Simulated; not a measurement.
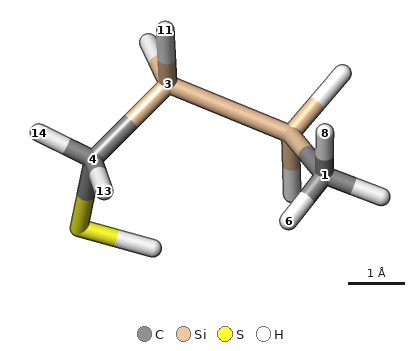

*The input geometry (stick view, seen at a tilt; atoms are numbered from 1 in the order of the input).*

Bond lengths as drawn: C–H 1.09 Å, C–S 1.91 Å, C–Si 1.93 Å, H–S 1.38 Å, H–Si 1.50 to 1.51 Å and Si–Si 2.38 Å.

# C2H10SSi2: nudged elastic band

The run: nudged elastic band of C2H10SSi2. Method and program: RKS B3LYP/6-31G.

One setting was made poor on purpose. It belongs to a series of runs on one base structure; here: band between the two ends. Figures and captions count atoms from 1; the log counts them from 0 in places.

### The program's output
```
Engine: dft, x86_64-unknown-linux-gnu
Functional definition: B3LYP
  parameter a0 = 0.2
  parameter ax = 0.72
  parameter ac = 0.81
  exchange = (1 - a0 - ax)*slater_x + ax*b88_x + a0*exact_x
  correlation = (1 - ac)*vwn_rpa_c + ac*lyp_c
1063 factors; integrals over basis functions are off by at most 1.7e-4 eV
mean field evaluation 1: about -28819.0754 eV, gradient 5.0e1 eV
mean field evaluation 2: about -28814.4832 eV, gradient 6.1e1 eV
mean field evaluation 4: about -28825.2568 eV, gradient 2.7e0 eV
mean field evaluation 8: about -28825.2669 eV, gradient 1.6e-2 eV
mean field -28825.26692429 eV, -1059.3090210001 hartree, gradient 2.3e-5 eV, S^2 0.000000; 0 other end points of the search recorded, 0 dependent functions left out
the calculation of the forces begins
reference -28825.26721453 eV, -1059.3090316663 hartree; 33, 33 occupied and 44, 44 virtual orbitals, 1063 factors
1063 factors; integrals over basis functions are off by at most 1.7e-4 eV
mean field evaluation 16: about -28814.4807 eV, gradient 6.1e1 eV
mean field -28825.26692574 eV, -1059.3090210534 hartree, gradient 2.4e-5 eV, S^2 0.000000; 0 other end points of the search recorded, 0 dependent functions left out
the calculation of the forces begins
reference -28825.26721550 eV, -1059.3090317018 hartree; 33, 33 occupied and 44, 44 virtual orbitals, 1063 factors
NEB end point (image 0): max|allowed force component| = 7.531e-3 eV/Å (the criterion of neb.relax_end_points is 1.000e-2)
NEB end point (image 3): max|allowed force component| = 1.187e-2 eV/Å (the criterion of neb.relax_end_points is 1.000e-2)
1063 factors; integrals over basis functions are off by at most 1.7e-4 eV
mean field evaluation 32: about -28825.1730 eV, gradient 2.7e0 eV
mean field -28825.18498451 eV, -1059.3060097687 hartree, gradient 2.9e-5 eV, S^2 0.000000; 0 other end points of the search recorded, 0 dependent functions left out
the calculation of the forces begins
reference -28825.18527319 eV, -1059.3060203775 hartree; 33, 33 occupied and 44, 44 virtual orbitals, 1063 factors
1063 factors; integrals over basis functions are off by at most 1.6e-4 eV
mean field -28825.18106256 eV, -1059.3058656397 hartree, gradient 2.6e-5 eV, S^2 0.000000; 0 other end points of the search recorded, 0 dependent functions left out
the calculation of the forces begins
reference -28825.18135234 eV, -1059.3058762888 hartree; 33, 33 occupied and 44, 44 virtual orbitals, 1063 factors
NEB iter   1: max|band force component| = 9.888e-1 eV/Å  barrier→ = 0.0859 eV  barrier← = 0.0859 eV  Δτ_max = 0.0461 Å  (92 SCF iters)
these checks for a lower state are left out or cut short: starts, cluster_reference, orbital_swaps, neighbouring_geometries, increment
1063 factors; integrals over basis functions are off by at most 1.7e-4 eV
mean field -28825.22689869 eV, -1059.3075500864 hartree, gradient 3.7e-6 eV, S^2 0.000000; 0 other end points of the search recorded, 0 dependent functions left out
the calculation of the forces begins
reference -28825.22718704 eV, -1059.3075606831 hartree; 33, 33 occupied and 44, 44 virtual orbitals, 1063 factors
these checks for a lower state are left out or cut short: starts, cluster_reference, orbital_swaps, neighbouring_geometries, increment
1063 factors; integrals over basis functions are off by at most 1.7e-4 eV
mean field evaluation 64: about -28825.2255 eV, gradient 1.7e0 eV
mean field -28825.22700216 eV, -1059.3075538886 hartree, gradient 2.7e-5 eV, S^2 0.000000; 0 other end points of the search recorded, 0 dependent functions left out
the calculation of the forces begins
reference -28825.22729173 eV, -1059.3075645302 hartree; 33, 33 occupied and 44, 44 virtual orbitals, 1063 factors
NEB iter   2: max|band force component| = 3.056e-1 eV/Å  barrier→ = 0.0400 eV  barrier← = 0.0400 eV  Δτ_max = 0.0364 Å  (51 SCF iters)
these checks for a lower state are left out or cut short: starts, cluster_reference, orbital_swaps, neighbouring_geometries, increment
1063 factors; integrals over basis functions are off by at most 1.7e-4 eV
mean field -28825.22858666 eV, -1059.3076121180 hartree, gradient 3.7e-6 eV, S^2 0.000000; 0 other end points of the search recorded, 0 dependent functions left out
the calculation of the forces begins
reference -28825.22887488 eV, -1059.3076227099 hartree; 33, 33 occupied and 44, 44 virtual orbitals, 1063 factors
these checks for a lower state are left out or cut short: starts, cluster_reference, orbital_swaps, neighbouring_geometries, increment
1063 factors; integrals over basis functions are off by at most 1.7e-4 eV
mean field -28825.22885005 eV, -1059.3076217976 hartree, gradient 3.7e-6 eV, S^2 0.000000; 0 other end points of the search recorded, 0 dependent functions left out
the calculation of the forces begins
reference -28825.22913921 eV, -1059.3076324238 hartree; 33, 33 occupied and 44, 44 virtual orbitals, 1063 factors
NEB iter   3: max|band force component| = 6.860e-2 eV/Å  barrier→ = 0.0383 eV  barrier← = 0.0383 eV  Δτ_max = 0.0158 Å  (54 SCF iters)
these checks for a lower state are left out or cut short: starts, cluster_reference, orbital_swaps, neighbouring_geometries, increment
1063 factors; integrals over basis functions are off by at most 1.7e-4 eV
mean field -28825.23011574 eV, -1059.3076683108 hartree, gradient 2.1e-5 eV, S^2 0.000000; 0 other end points of the search recorded, 0 dependent functions left out
the calculation of the forces begins
reference -28825.23040413 eV, -1059.3076789087 hartree; 33, 33 occupied and 44, 44 virtual orbitals, 1063 factors
these checks for a lower state are left out or cut short: starts, cluster_reference, orbital_swaps, neighbouring_geometries, increment
1063 factors; integrals over basis functions are off by at most 1.7e-4 eV
mean field evaluation 96: about -28825.2303 eV, gradient 1.7e-5 eV
mean field -28825.23034180 eV, -1059.3076766181 hartree, gradient 1.7e-5 eV, S^2 0.000000; 0 other end points of the search recorded, 0 dependent functions left out
the calculation of the forces begins
reference -28825.23063114 eV, -1059.3076872515 hartree; 33, 33 occupied and 44, 44 virtual orbitals, 1063 factors
1063 factors; integrals over basis functions are off by at most 1.7e-4 eV
mean field -28825.23034180 eV, -1059.3076766181 hartree, gradient 1.7e-5 eV, S^2 0.000000; 1 other end points of the search recorded, 0 dependent functions left out
the calculation of the forces begins
reference -28825.23063114 eV, -1059.3076872515 hartree; 33, 33 occupied and 44, 44 virtual orbitals, 1063 factors
1063 factors; integrals over basis functions are off by at most 1.7e-4 eV
mean field evaluation 128: about -28825.2301 eV, gradient 2.6e-5 eV
mean field -28825.23011574 eV, -1059.3076683107 hartree, gradient 2.1e-5 eV, S^2 0.000000; 1 other end points of the search recorded, 0 dependent functions left out
the calculation of the forces begins
reference -28825.23040413 eV, -1059.3076789087 hartree; 33, 33 occupied and 44, 44 virtual orbitals, 1063 factors
NEB iter   4: max|band force component| = 2.019e-2 eV/Å  barrier→ = 0.0368 eV  barrier← = 0.0368 eV  Δτ_max = 0.0000 Å  (90 SCF iters)
```

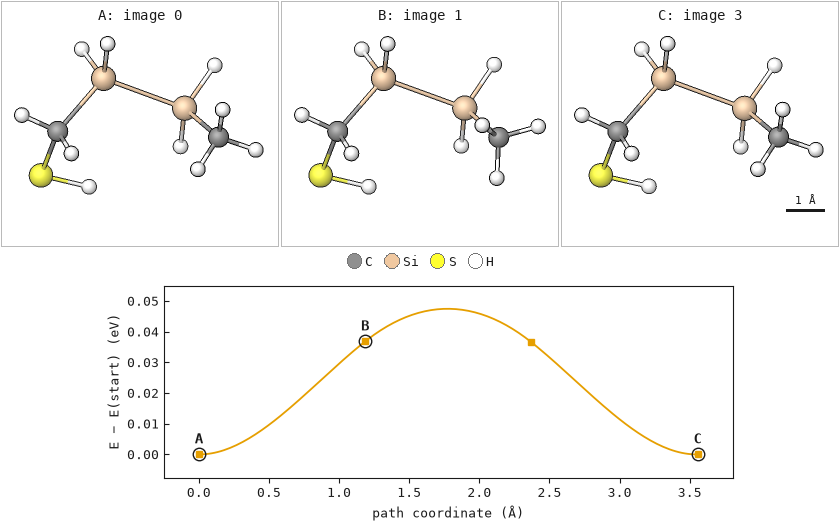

*Images of the last band (counted from 0; ball-and-stick, seen on its broad side) above the energy along the path; the line is a cubic interpolation that uses the forces.*

The highest image is number 1, 0.037 eV above the start and 0.037 eV above the end; start and end have the same energy. The path is 3.56 Å long. The band converged in 4 iterations.

```
Total energy: -28825.23040413 eV, -1059.3076789087 hartree
Atom 0 at    -2.294862    -0.454223    -0.522276 Å, force     0.000108     0.002215    -0.006968 eV/Å
Atom 1 at    -0.502086    -0.979043    -1.012233 Å, force     0.020031    -0.003889     0.001527 eV/Å
Atom 2 at     1.061738    -0.651340     0.749888 Å, force    -0.003420     0.009035    -0.003449 eV/Å
Atom 3 at     1.331198     1.211161     1.193949 Å, force     0.000887    -0.002514    -0.000197 eV/Å
Atom 4 at     2.183573     2.243149    -0.168881 Å, force    -0.000173     0.001812     0.000194 eV/Å
Atom 5 at    -2.530649     0.530210    -0.936781 Å, force     0.004893     0.022627     0.011688 eV/Å
Atom 6 at    -3.018850    -1.173377    -0.916483 Å, force    -0.010491     0.000349    -0.022721 eV/Å
Atom 7 at    -2.417690    -0.408183     0.563626 Å, force    -0.007397    -0.021479     0.017023 eV/Å
Atom 8 at    -0.062211    -0.208647    -2.231569 Å, force    -0.003382    -0.007145    -0.003474 eV/Å
Atom 9 at    -0.465863    -2.436641    -1.389667 Å, force    -0.005079    -0.005716     0.009635 eV/Å
Atom 10 at     0.544555    -1.342029     1.989530 Å, force     0.001343     0.000088    -0.000018 eV/Å
Atom 11 at     2.390359    -1.260920     0.402731 Å, force     0.000716     0.001953    -0.000077 eV/Å
Atom 12 at     0.396347     1.702774     1.473931 Å, force     0.000620    -0.000270    -0.001146 eV/Å
Atom 13 at     2.016690     1.284241     2.042672 Å, force     0.001735     0.002599    -0.000592 eV/Å
Atom 14 at     1.345952     1.891966    -1.208939 Å, force    -0.000391     0.000336    -0.001426 eV/Å
Dipole moment:    -0.457637    -0.169256     0.120581 e Å
this run last wrote the band of iteration 4 to [file]
```

### The last band as extended XYZ (Å, eV, eV/Å)
```
15
Properties=species:S:1:pos:R:3:forces:R:3 image=0 energy=-28825.26692
C    -2.2855   -0.5706   -0.4113   -0.0010   0.0000   0.0040
Si   -0.4944   -1.0978   -0.8834    0.0033   0.0075  -0.0061
Si    1.0914   -0.5375    0.7985   -0.0056  -0.0047   0.0064
C     1.3212    1.3707    1.0133    0.0003  -0.0015  -0.0047
S     2.1129    2.2557   -0.4835   -0.0029  -0.0016  -0.0011
H    -2.3519    0.5136   -0.2744    0.0000  -0.0003   0.0002
H    -2.9844   -0.8594   -1.2031    0.0023  -0.0003  -0.0003
H    -2.5988   -1.0553    0.5190    0.0001   0.0013  -0.0021
H    -0.1023   -0.4393   -2.1821   -0.0041  -0.0026  -0.0023
H    -0.4427   -2.5856   -1.1120    0.0026   0.0007   0.0021
H     0.6204   -1.0912    2.1220    0.0034   0.0011   0.0021
H     2.4281   -1.1511    0.4922    0.0004   0.0002  -0.0005
H     0.3803    1.8692    1.2584   -0.0008   0.0001   0.0009
H     2.0244    1.5605    1.8289   -0.0014  -0.0011  -0.0032
H     1.2594    1.7672   -1.4531    0.0032   0.0014   0.0047
15
Properties=species:S:1:pos:R:3:forces:R:3 image=1 energy=-28825.23012
C    -2.2949   -0.4542   -0.5223    0.0001   0.0022  -0.0070
Si   -0.5021   -0.9790   -1.0122    0.0200  -0.0039   0.0015
Si    1.0617   -0.6513    0.7499   -0.0034   0.0090  -0.0034
C     1.3312    1.2112    1.1939    0.0009  -0.0025  -0.0002
S     2.1836    2.2431   -0.1689   -0.0002   0.0018   0.0002
H    -2.5306    0.5302   -0.9368    0.0049   0.0226   0.0117
H    -3.0189   -1.1734   -0.9165   -0.0105   0.0003  -0.0227
H    -2.4177   -0.4082    0.5636   -0.0074  -0.0215   0.0170
H    -0.0622   -0.2086   -2.2316   -0.0034  -0.0071  -0.0035
H    -0.4659   -2.4366   -1.3897   -0.0051  -0.0057   0.0096
H     0.5446   -1.3420    1.9895    0.0013   0.0001   0.0000
H     2.3904   -1.2609    0.4027    0.0007   0.0020  -0.0001
H     0.3963    1.7028    1.4739    0.0006  -0.0003  -0.0011
H     2.0167    1.2842    2.0427    0.0017   0.0026  -0.0006
H     1.3460    1.8920   -1.2089   -0.0004   0.0003  -0.0014
15
Properties=species:S:1:pos:R:3:forces:R:3 image=2 energy=-28825.23034
C    -2.2896   -0.3365   -0.6175    0.0006  -0.0089  -0.0083
Si   -0.4945   -0.8385   -1.1222    0.0193  -0.0060   0.0004
Si    1.0244   -0.7667    0.7067   -0.0063  -0.0040   0.0000
C     1.3243    1.0349    1.3438    0.0012   0.0000   0.0009
S     2.2366    2.1793    0.1160    0.0004  -0.0019  -0.0007
H    -2.7539    0.2585   -1.4092   -0.0122  -0.0072  -0.0215
H    -2.8995   -1.2302   -0.4574   -0.0031  -0.0130   0.0254
H    -2.3008    0.2528    0.3039    0.0013   0.0288   0.0057
H     0.0087    0.0775   -2.2092    0.0002   0.0113   0.0039
H    -0.4870   -2.2305   -1.6969   -0.0034   0.0051  -0.0089
H     0.4619   -1.5669    1.8571    0.0004  -0.0001  -0.0011
H     2.3472   -1.3698    0.3276   -0.0001  -0.0004   0.0002
H     0.3938    1.5198    1.6492    0.0000  -0.0034   0.0006
H     1.9877    1.0052    2.2124    0.0008  -0.0003   0.0022
H     1.4189    1.9602   -0.9749    0.0007   0.0000   0.0014
15
Properties=species:S:1:pos:R:3:forces:R:3 image=3 energy=-28825.26693
C    -2.2864   -0.3732   -0.5937   -0.0010   0.0119  -0.0049
Si   -0.4980   -0.8862   -1.0912   -0.0008  -0.0059   0.0081
Si    1.0295   -0.7277    0.7254   -0.0029  -0.0022  -0.0045
C     1.3263    1.0940    1.3019    0.0076   0.0078   0.0047
S     2.2273    2.1992    0.0295   -0.0057  -0.0057   0.0019
H    -2.9594   -0.4757   -1.4512   -0.0002  -0.0030   0.0013
H    -2.6608   -1.0064    0.2169    0.0009  -0.0033   0.0007
H    -2.3158    0.6689   -0.2588    0.0007  -0.0048   0.0009
H    -0.0254   -0.0165   -2.2283    0.0034   0.0022  -0.0036
H    -0.4927   -2.3065   -1.5930   -0.0013   0.0025   0.0002
H     0.4768   -1.4965    1.9018    0.0023   0.0043  -0.0003
H     2.3536   -1.3358    0.3589    0.0000  -0.0017   0.0004
H     0.3959    1.5857    1.5966    0.0018  -0.0036  -0.0010
H     1.9957    1.0952    2.1668   -0.0068   0.0006  -0.0105
H     1.4115    1.9306   -1.0521    0.0023   0.0010   0.0067
```

The run was set up as follows.

### Input
```yaml
crystal:
  periodic: [false, false, false]
  atoms:
    - { symbol: C, position_ang: [-2.285505, -0.570624, -0.411251] }
    - { symbol: Si, position_ang: [-0.494376, -1.097807, -0.883357] }
    - { symbol: Si, position_ang: [1.09136, -0.537475, 0.798477] }
    - { symbol: C, position_ang: [1.321229, 1.370657, 1.013292] }
    - { symbol: S, position_ang: [2.112949, 2.255689, -0.483466] }
    - { symbol: H, position_ang: [-2.351937, 0.513613, -0.274423] }
    - { symbol: H, position_ang: [-2.984414, -0.859396, -1.203073] }
    - { symbol: H, position_ang: [-2.598848, -1.055263, 0.519006] }
    - { symbol: H, position_ang: [-0.102281, -0.439304, -2.182105] }
    - { symbol: H, position_ang: [-0.44268, -2.585567, -1.11205] }
    - { symbol: H, position_ang: [0.620371, -1.091248, 2.122029] }
    - { symbol: H, position_ang: [2.428132, -1.151065, 0.492183] }
    - { symbol: H, position_ang: [0.38034, 1.869247, 1.258405] }
    - { symbol: H, position_ang: [2.02444, 1.560462, 1.828917] }
    - { symbol: H, position_ang: [1.25942, 1.767181, -1.453087] }
basis:
  gaussian: { orbitals: "6-31G" }
hamiltonian:
  xc: b3lyp
neb:
  order_check: false
  images: 2
  f_tol: 0.05
  max_iterations: 60
  initial_path: idpp
  climbing: false
  final_atoms:
    - { symbol: C, position_ang: [-2.28746189, -0.54657117, -0.43578125] }
    - { symbol: Si, position_ang: [-0.49729764, -1.04489524, -0.94170624] }
    - { symbol: Si, position_ang: [1.09077211, -0.57982657, 0.76718212] }
    - { symbol: C, position_ang: [1.32166458, 1.31360905, 1.08446005] }
    - { symbol: S, position_ang: [2.11791522, 2.27595808, -0.36196054] }
    - { symbol: H, position_ang: [-2.98784297, -0.79135401, -1.24102595] }
    - { symbol: H, position_ang: [-2.59892037, -1.08098398, 0.46722108] }
    - { symbol: H, position_ang: [-2.35391844, 0.52879575, -0.24024614] }
    - { symbol: H, position_ang: [-0.11197071, -0.31572917, -2.20375506] }
    - { symbol: H, position_ang: [-0.44312349, -2.51794941, -1.25157548] }
    - { symbol: H, position_ang: [0.62228345, -1.20716148, 2.05853578] }
    - { symbol: H, position_ang: [2.42726353, -1.17459275, 0.42465287] }
    - { symbol: H, position_ang: [0.38092874, 1.80019815, 1.35358184] }
    - { symbol: H, position_ang: [2.02364047, 1.45899561, 1.91058093] }
    - { symbol: H, position_ang: [1.27426741, 1.83060714, -1.36066701] }
```

Launch command:
```bash
dft run input.yaml --threads 1 --pin off --max-ram 2048MiB --backend cpu --events-out ev --progress --plain --runs-dir out
```

### Results in brief

```json
{"quantity": "outcome", "value": "converged"}
{"quantity": "highest image above the start", "value": "0.037 eV"}
{"quantity": "highest image above the end", "value": "0.037 eV"}
{"quantity": "hardware", "value": "1 thread of Intel Xeon (Emerald Rapids), 360 GiB of memory available, shared host"}
{"quantity": "wall time", "value": "58 s"}
{"quantity": "peak memory", "value": "0.23 GiB"}
```

A deliberately poor setting: few images. Whether the highest image is a saddle point, and of what order, was not checked.
